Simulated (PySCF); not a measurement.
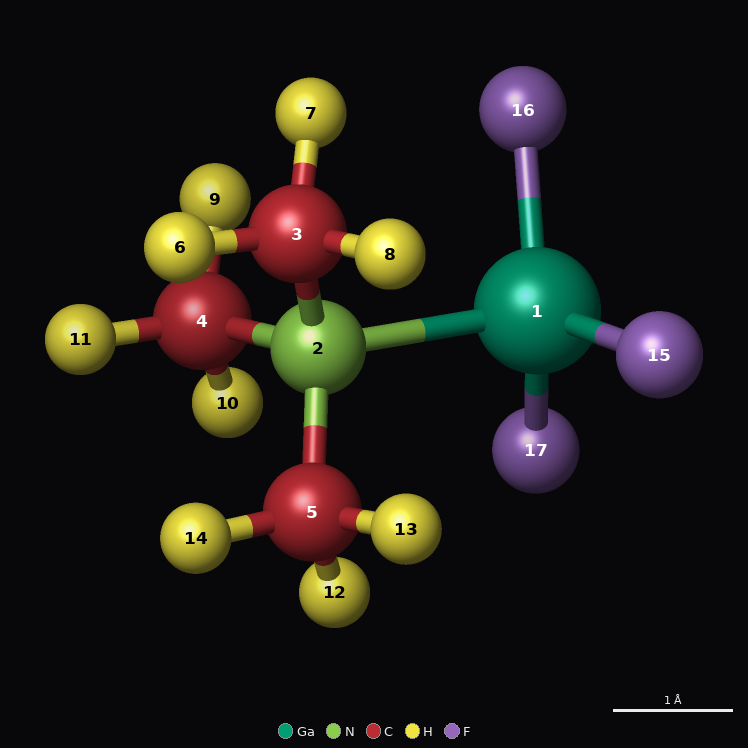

Atoms carry their numbers in the input. The geometry was computed by an optimisation with PBE0-D3(BJ)/def2-SVP. No frequency run is at hand to confirm it as a minimum.

List the bonds and their lengths.

```
   bond  length (Å)
 Ga1–N2       2.039
Ga1–F15       1.760
Ga1–F16       1.761
Ga1–F17       1.761
  N2–C3       1.470
  N2–C4       1.471
  N2–C5       1.470
  C3–H6       1.103
  C3–H7       1.098
  C3–H8       1.098
  C4–H9       1.098
 C4–H10       1.098
 C4–H11       1.103
 C5–H12       1.098
 C5–H13       1.098
 C5–H14       1.103
```

The PBE0-D3(BJ)/def2-SVP geometry optimisation behind this (17 atoms in its input) took 80 s of wall time on one thread of AMD EPYC 9R45, with a peak memory of 0.77 GiB. The host was shared with other jobs, which can slow a run.
